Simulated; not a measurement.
# Run report: C$_{2}$H$_{8}$SSi (charge +1), single-point calculation

System: C$_{2}$H$_{8}$SSi, charge +1, multiplicity 2.
Method: UKS r2SCAN/6-31++G**.

The geometry comes from this level: PBE0-D4/def2-TZVP.

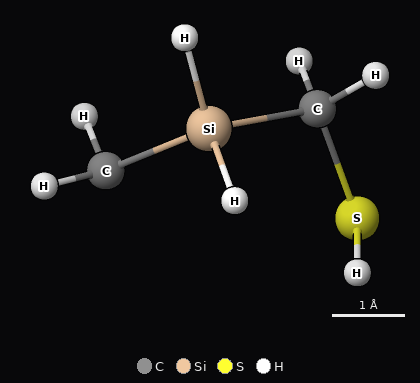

Fig. 1: The structure as given in the input (ball-and-stick view, seen on its broad side). Bond lengths as drawn: C–H 1.09 Å, C–S 1.81 Å, C–Si 1.87 to 1.88 Å, H–H 0.00 Å, H–S 1.34 Å and H–Si 1.49 Å.

The input
```yaml
crystal:
  periodic: [false, false, false]
  atoms:
    - {symbol: C, position_ang: [-1.139853, 1.257353, -0.111155]}
    - {symbol: Si, position_ang: [-0.069360, 0.065912, 0.844697]}
    - {symbol: C, position_ang: [1.315806, -0.617781, -0.229139]}
    - {symbol: S, position_ang: [0.672495, -1.569365, -1.633212]}
    - {symbol: H, position_ang: [-1.976630, 1.604212, 0.499191]}
    - {symbol: H, position_ang: [-1.976630, 1.604212, 0.499191]}
    - {symbol: H, position_ang: [-0.563181, 2.131844, -0.422467]}
    - {symbol: H, position_ang: [-0.873686, -1.093844, 1.325437]}
    - {symbol: H, position_ang: [0.526448, 0.738753, 2.035674]}
    - {symbol: H, position_ang: [1.873726, 0.210371, -0.675008]}
    - {symbol: H, position_ang: [2.028208, -1.214957, 0.343832]}
    - {symbol: H, position_ang: [-0.177119, -2.343818, -0.937976]}
basis:
  gaussian: {orbitals: "6-31++G**"}
total_charge: 1
magnetization: {spin_polarized: true, initial_magnetization: 1}
hamiltonian: {xc: {name: r2SCAN}}
scf: {lower_state_search: full}
```

Command:
```bash
dft run in.yaml --threads 4 --pin off --events-out ev --progress --plain --max-ram 10444MiB
```

Log
```
Error: two nuclei lie on one point
```

Outcome

```tsv
quantity	value
outcome	refused by the program
hardware	4 threads of Arm Neoverse V2, 23 GiB of memory available, shared host
```

What went wrong

A setting was made wrong on purpose: two atoms are placed far too close. The program refused the input: “two nuclei lie on one point”

The run behind this (12 atoms in its input) lasted 0.05 s of wall time on 4 threads of Arm Neoverse V2. The machine was shared, and the program was a development build.
